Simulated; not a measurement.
# Single-point calculation of Hf2Si

System: Hf2Si (Fm-3m, 3 atoms in the cell).
Method: DFT, r2SCAN, plane waves, PAW, no spin polarisation.

The structure was made by swapping elements on the sites of another compound; it need not be a known phase. Figures and captions count atoms from 1; the log counts them from 0 in places.

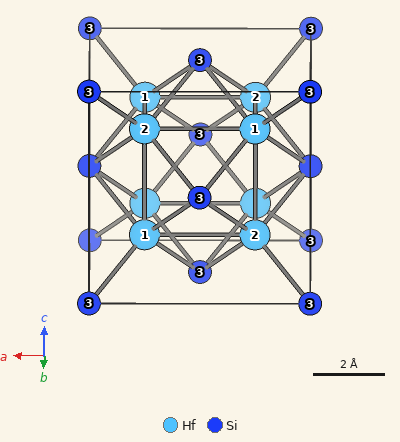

The structure as given in the input (ball-and-stick view of the cell 4 times as large as that of the calculation, set on its symmetry axes, seen at an oblique angle; atoms are numbered from 1 in the order of the input). Near neighbours in the crystal (not all of them lie inside the picture): Hf has 6 Hf at 3.14 Å and 4 Si at 2.72 Å; Si has 8 Hf at 2.72 Å.

The input
```yaml
crystal:
  lattice:
    - [0.0, 3.1389992408, 3.1389992408]
    - [3.1389992408, 0.0, 3.1389992408]
    - [3.1389992408, 3.1389992408, 0.0]
  atoms:
    - { symbol: Hf, position: [0.25, 0.25, 0.25] }
    - { symbol: Hf, position: [0.75, 0.75, 0.75] }
    - { symbol: Si, position: [0.0, 0.0, 0.0] }
basis:
  ecutwfc: "300 eV"
kpoints:
  mp_grid: { grid: [12, 12, 12] }
hamiltonian:
  xc: r2scan
scf:
  occupations: { method: gaussian, width: 0.1 }
output:
  forces: true
  eigenvalues: true
  stress: true
```

Launch command:
```bash
dft run input.yaml --threads 1 --pin off --max-ram 3072MiB --backend cpu --events-out ev --progress --plain --runs-dir out
```

What the program printed
```
Warning: basis.ecutwfc = 300 eV is below the records' recommended 500 eV, and the density's cutoff is lower with it unless basis.ecutrho_ratio is high enough to keep the records' density cutoff: compare with a run at a higher cutoff
Engine: dft, aarch64-unknown-linux-gnu
Pseudopotentials: kind: paw
Pseudopotential: Hf, paw, valence charge 26, recommended cutoff 500 eV (meta_gga), Hf.paw
Pseudopotential: Si, paw, valence charge 4, recommended cutoff 500 eV (meta_gga), Si.paw
Functional definition: r2SCAN
  parameter k0 = 0.174
  parameter k1 = 0.065
  parameter a1 = 4.9479
  exchange = r2scan_x(k0 = k0, k1 = k1, a1 = a1)
  correlation = r2scan_c
Crystal: 3 atoms, lattice volume = 61.859 Å³
Basis set: ecut = 300 eV, 725 PW (Γ), exchange–correlation on 108×108×108 points (64 copies of the dense FFT grid, shifted against one another)
Bands: 34, of which v1, the nominal top of the filled ones, is band 28 counted from 1 (27 counted from 0)
Symmetry: 48 space group operations
Space group: Fm-3m (ITA 225), of the structure as read, at distance tolerance 4.0e-5 Å
k-points: 72 of 1728
Non-local potential: Hf, projectors of the file, l = 0: 3, l = 1: 2, l = 2: 2, l = 3: 3
Non-local potential: Si, projectors of the file, l = 0: 2, l = 1: 2, l = 2: 2
PAW form: soft (Blöchl's): semilocal exchange-correlation on the pseudo side does not see the compensation charge
PAW frozen core: Hf, regenerated for the run's functional (the file was generated under x = pbe(κ = 0.804, μ = 0.2195149727645171), c = pbe(β = 0.06672455060314922))
PAW frozen core: Si, regenerated for the run's functional (the file was generated under x = pbe(κ = 0.804, μ = 0.2195149727645171), c = pbe(β = 0.06672455060314922))
PAW one-centre angular grid: Hf, 974 points (default); XC on 160 Gauss nodes
PAW one-centre angular grid: Si, 302 points (default); XC on 160 Gauss nodes
Initial density: superposition of atomic densities (neutral atoms: chi_scale 0, normalization atom), corrected by the library's trained network
Initial wavefunctions: pseudopotential atomic-orbital guess
Functional: x = r2scan, c = r2scan; τ floored in thin density (d = 2e-4 eV/Å³)
SCF iter   1: F=—  HF=-32105.762437 eV  |F-HF|=—  |Δ(HF+E_count)|=         —  Δρ=7.30e-3  dr2=3.12e-2  dr2_τ=4.74e-2  ethr=1.77e-3  ⟨swp⟩=5.1  Hψ=8429  notcnv=0
preconditioner: auto → Kerker (q_TF=auto, 2.683 Å⁻¹)  [metal: Δε(μ)=0.024 eV  Ē_g=17.347 eV  σ=0.100 eV  W_gap=0.13  n_scr=14 (ndim 8)  ℏωp=34.0 eV  f_vac=0.000  D(μ)=2.95/eV (n_scr^D=26)]
SCF iter   2: F=—  HF=-32105.810936 eV  |F-HF|=—  |Δ(HF+E_count)|=   4.85e-2  Δρ=5.52e-3  dr2=1.50e-2  dr2_τ=5.25e-4  ethr=5.58e-5  ⟨swp⟩=2.9  Hψ=4860  notcnv=0  defer=19
SCF iter   3: F=—  HF=-32105.810804 eV  |F-HF|=—  |Δ(HF+E_count)|=   1.32e-4  Δρ=8.75e-4  dr2=4.11e-4  dr2_τ=2.50e-4  ethr=2.69e-5  ⟨swp⟩=2.0  Hψ=2813  notcnv=0  defer=19
SCF iter   4: F=—  HF=-32105.810842 eV  |F-HF|=—  |Δ(HF+E_count)|=   3.78e-5  Δρ=4.58e-4  dr2=1.12e-4  dr2_τ=3.21e-6  ethr=7.33e-7  ⟨swp⟩=2.0  Hψ=3787  notcnv=0  defer=19
SCF iter   5: F=—  HF=-32105.810971 eV  |F-HF|=—  |Δ(HF+E_count)|=   1.29e-4  Δρ=2.24e-4  dr2=2.87e-5  dr2_τ=9.85e-7  ethr=2.00e-7  ⟨swp⟩=2.5  Hψ=4394  notcnv=0  defer=19
SCF iter   6: F=—  HF=-32105.811002 eV  |F-HF|=—  |Δ(HF+E_count)|=   3.15e-5  Δρ=6.75e-5  dr2=2.55e-6  dr2_τ=4.14e-7  ethr=5.13e-8  ⟨swp⟩=2.5  Hψ=2813  notcnv=0  defer=20
SCF iter   7: F=-32105.811005 eV  HF=-32105.811005 eV  |F-HF|=1.22e-7  |Δ(HF+E_count)|=   3.09e-6  Δρ=8.01e-6  dr2=3.50e-8  dr2_τ=2.04e-9  ethr=1.79e-10  ⟨swp⟩=7.5  Hψ=12667  notcnv=0
SCF 1 converged in 7 iterations: F = -32105.811005 eV  dr2 = 3.50e-8
  greatest PAW one-centre occupation: 0.998 electrons in one spin orbital (limit 2), on the Hf atom at site 1 (counted from 0), in its partial waves of l = 3
SCF converged after 7 iterations
Free energy (F): -32105.811005 eV
Harris-Foulkes:  -32105.811005 eV  (|F-HF|=1.22e-7)
Internal energy: -32105.796197 eV  (E = F + TS)
E sigma→0 (E₀):  -32105.803601 eV
Entropy (-TS):   -0.014808 eV (-4.936 meV/atom)
Fermi energy:    16.339445 eV
--- Per-component energies (eV) ---
  E_band       = -109.427606
  E_kinetic    = 892.808513
  E_local      = -11695.648761  (includes V_loc(G=0)·N_el)
  E_nonlocal   = -2454.487141
  E_hartree    = 5476.354828
  E_xc         = -619.084914
  E_vxc        = -637.973944  (∫ρ·V_xc dr)
  E_paw        = -14441.014842  (= ΣΔE_a)
  E_vpaw       = 2802.025048  (= ΣTr[D̂ρ^β])
  E_aug_tail   = 0.000026  (compensation charges beyond the density's cutoff)
  E_vtau       = 31.127110  (kinetic-family band-sum trace: ∫τ·v_τ [+ j·A + Jᵃ·Aᵃ] dr)
  E_ewald      = -9265.290518
  E_core_change = 0.566611  (= ΣΔE_core)
  E_smearing   = -0.014808  (= −TS)
  E_closure    = 0.000000  (closes the sum)
  Σ components = -32105.811005   (vs F -32105.811005, Δ=0.00e0)
--- Forces (eV/Å), atoms counted from 1 ---
  atom   1  Hf    -0.00000000     0.00000000    -0.00000000
  atom   2  Hf     0.00000000     0.00000000     0.00000000
  atom   3  Si    -0.00000000     0.00000000     0.00000000
  max |Σ_I F_I| component: 6.94e-18 eV/Å
--- Stress (GPa, compression-positive) ---
        0.030929      -0.000000       0.000000
       -0.000000       0.030929      -0.000000
        0.000000      -0.000000       0.030929
  P = ⅓ Tr σ = 0.0309 GPa (0.309 kbar)
--- Band table (eV; the first three rows and the last of 72) ---
  k-point 0: bands = ["-47.3201", "-47.2439", "-15.4766", "-15.4766", "-15.4766", "-15.0935", "-15.0935", "-15.0935", "3.8106", "3.8699", "3.8699", "3.8699", "3.8781", "3.8838", "3.8838", "3.8838", "3.8975", "3.8975", "3.8975", "3.8991", "3.8991", "3.8991", "6.0713", "12.7263", "12.7263", "12.7263", "14.6371", "14.6371", "18.3037", "20.7931", "20.7931", "20.7931", "22.7094", "22.7094"]
  k-point 1: bands = ["-47.3188", "-47.2451", "-15.4719", "-15.4706", "-15.4706", "-15.1029", "-15.1007", "-15.1007", "3.8137", "3.8679", "3.8679", "3.8702", "3.8777", "3.8840", "3.8842", "3.8842", "3.8958", "3.8958", "3.8971", "3.8980", "3.8980", "3.8985", "6.1567", "12.6282", "12.7791", "12.7791", "14.7055", "14.7055", "18.5746", "20.3858", "20.5555", "20.5555", "22.1400", "22.1400"]
  k-point 2: bands = ["-47.3149", "-47.2489", "-15.4574", "-15.4526", "-15.4526", "-15.1282", "-15.1213", "-15.1213", "3.8210", "3.8710", "3.8710", "3.8719", "3.8779", "3.8839", "3.8863", "3.8863", "3.8954", "3.8954", "3.8959", "3.8979", "3.8997", "3.8997", "6.4029", "12.3891", "12.9300", "12.9300", "14.9103", "14.9103", "19.1889", "19.6719", "19.9856", "19.9856", "21.0039", "21.2955"]
  k-point 71: bands = ["-47.2814", "-47.2814", "-15.5887", "-15.5733", "-15.2998", "-15.2998", "-15.0278", "-15.0223", "3.8522", "3.8542", "3.8633", "3.8633", "3.8682", "3.8694", "3.8694", "3.8756", "3.8933", "3.8956", "3.9002", "3.9002", "3.9207", "3.9219", "8.2121", "12.0845", "12.0845", "14.4552", "14.6981", "16.2759", "16.2759", "18.4619", "18.4686", "18.4686", "19.4728", "20.6105"]
```

Summary

| quantity | value |
| --- | --- |
| outcome | converged |
| space group (tolerance 0.01 Å) | Fm-3m (225) |
| electrons treated | 56 |
| free energy | −32105.8110 eV |
| Fermi energy | 16.339 eV |
| gap on the k-point mesh | none (metallic) |
| pressure | 0.03 GPa |
| largest force (length of the vector) | under 0.001 eV/Å |
| hardware | 1 thread of Arm Neoverse V1, 24 GiB of memory available, shared host |
| wall time | 10 s |
| peak memory | 0.44 GiB |

Notes

Settings chosen away from the usual ones: basis.ecutwfc set to 300 eV (from 500). These settings are looser than, or depart from, a standard set-up, so the numbers are not reference values for this system. The program warns: the cutoff is below the recommended one. Spin–orbit coupling is left out, which matters for Hf.
